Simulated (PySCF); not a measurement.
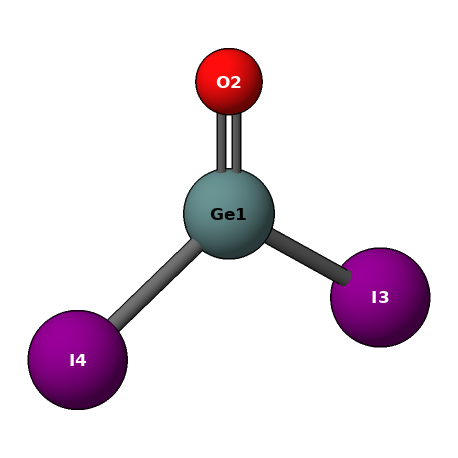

The questions are on atomic polar tensor charges. The computed structure is the end point of a PBE0/def2-SVP with core potentials optimisation. Properties computed with RKS-based PBE0, Ge def2-SVP, O def2-SVP, I def2-SVP with ECP28; scalar-relativistic core potentials; density fitting (PySCF 2.14.0).

List the atomic polar tensor charges.

```csv
atom,value (e)
Ge1,1.37
O2,−0.67
I3,−0.35
I4,−0.35
```

The PySCF run behind this (4 atoms in its input) needed 67 s (wall time) on 2 threads of Arm Neoverse V1. The host was shared with other jobs, which can slow a run.
